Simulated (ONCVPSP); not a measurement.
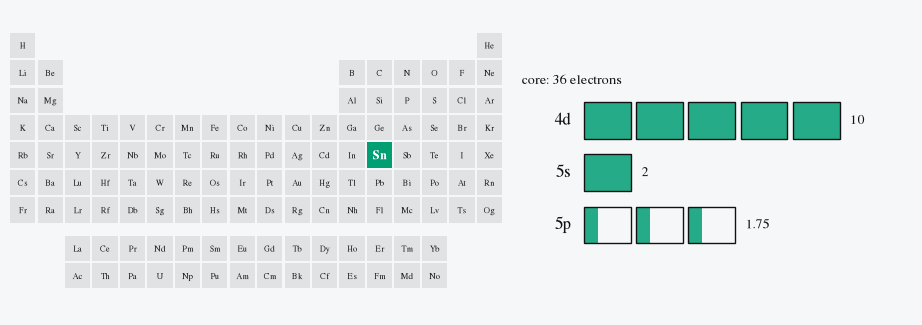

*Left, the place of tin in the periodic table; right, the valence shells of the reference configuration: a box for each of the 2l + 1 orbitals, shaded by the share of the shell that is filled, with the electron count at the right.*

Pseudopotential generation, with input and output: Sn

Tin (Sn, Z = 50), core [Kr], reference valence 4d10 5s2 5p1.75 (an ion of charge +0.25), valence charge 14. Level asked for: ONCV potential, LDA (Perdew-Zunger), scalar-relativistic, made with ONCVPSP 4.0.1.

### The input
```
# ATOM AND REFERENCE CONFIGURATION
# atsym  z   nc   nv     iexc    psfile
  Sn 50.00    8    3        3      upf
#
#   n    l    f
    1    0    2.00
    2    0    2.00
    2    1    6.00
    3    0    2.00
    3    1    6.00
    3    2   10.00
    4    0    2.00
    4    1    6.00
    4    2   10.00
    5    0    2.00
    5    1    1.75
#
# PSEUDOPOTENTIAL AND OPTIMIZATION
# lmax
    3
#
#   l,   rc,      ep,       ncon, nbas, qcut
    0    1.50    0.00    5    9    4.60
    1    2.45    0.00    4    8    2.90
    2    1.20    0.00    5   10   12.60
    3    2.30    0.15    5    9    5.40
#
# LOCAL POTENTIAL
# lloc, lpopt,  rc(5),   dvloc0
    4    5    1.20    0.00
#
# VANDERBILT-KLEINMAN-BYLANDER PROJECTORs
# l, nproj, debl
    0    2    2.20
    1    1    0.70
    2    3    3.60
    3    3    1.80
#
# MODEL CORE CHARGE
# icmod, fcfact, rcfact
    0    0.00    0.00
#
# LOG DERIVATIVE ANALYSIS
# epsh1, epsh2, depsh
   -3.00    5.00    0.02
#
# OUTPUT GRID
# rlmax, drl
    6.00    0.01
#
# TEST CONFIGURATIONS
# ncnf
    4
# nvcnf
#   n    l    f
    3
    4    2   10.00
    5    0    2.00
    5    1    2.00
#
    3
    4    2   10.00
    5    0    2.00
    5    1    1.00
#
    3
    4    2   10.00
    5    0    2.00
    5    1    0.00
#
    3
    4    2   10.00
    5    0    1.00
    5    1    3.00
#
```

Run as:
```bash
oncvpsp.x < Sn.dat > Sn.out
```

### Output (extracts)
```
ONCVPSP  (Optimized Norm-Conservinng Vanderbilt PSeudopotential)
scalar-relativistic version 4.0.1

#   n    l    f        energy (Ha)
    1    0    2.00    -1.0650698E+03
    2    0    2.00    -1.6087887E+02
    2    1    6.00    -1.4451642E+02
    3    0    2.00    -3.1080589E+01
    3    1    6.00    -2.5733190E+01
    3    2   10.00    -1.7475927E+01
    4    0    2.00    -4.9794921E+00
    4    1    6.00    -3.3590203E+00
    4    2   10.00    -1.0194301E+00
    5    0    2.00    -4.6034110E-01
    5    1    1.75    -1.9917266E-01

Reference configufation results
  iterations    24
  all-electron total energy (Ha)   -6.17182358D+03

Begin loop to  construct optimized pseudo wave functions
and semi-local pseudopoentials for all angular momenta

   Wellstate for l =  0  n =  6
     eigenvalue =   1.7397
     asymptotic potential =   2.2397
     half-point radius =  2.6561

Calculating optimized projector #   1

 for l=   0

    Fraction of norm inside rc  0.122557
    Optimizing pswf for qcut=   4.59 a_B^-1,  ecut=  10.53 Ha

optimize: ERROR ps0norm > uunorm, code will stop
```

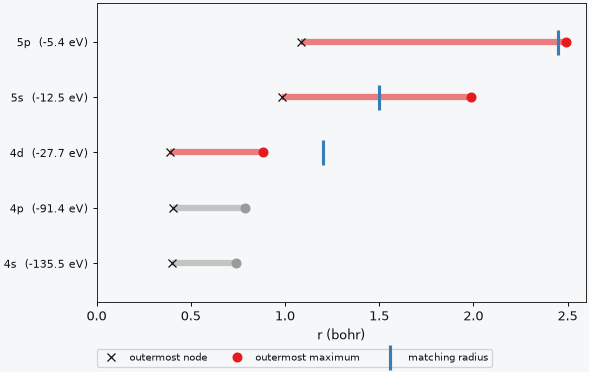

*Outer shells of the all-electron reference atom: each bar runs from the outermost node (or the nucleus) to the outermost maximum of u(r); the tick is the radius chosen for the pseudo-wave. Shells without a tick have no pseudo-wave of their own. Levels, nodes and maxima are from ld1.x, scalar-relativistic.*

- Radii against the shells: 4d: 1.20 bohr, outside the maximum; 5s: 1.50 bohr, between node and maximum; 5p: 2.45 bohr, between node and maximum.

### What the run reported

- outcome: ended with an error
- hardware: 1 CPU thread, shared host

### What went wrong

The generator stopped with the message “optimize: ERROR ps0norm > uunorm, code will stop”. In words: the continuity conditions at rc already need more norm inside rc than the all-electron wave has, so norm conservation cannot be met. It was at work on the s channel when it stopped.

The ONCVPSP run behind this lasted 0.39 s of wall time on one thread (processor not recorded).
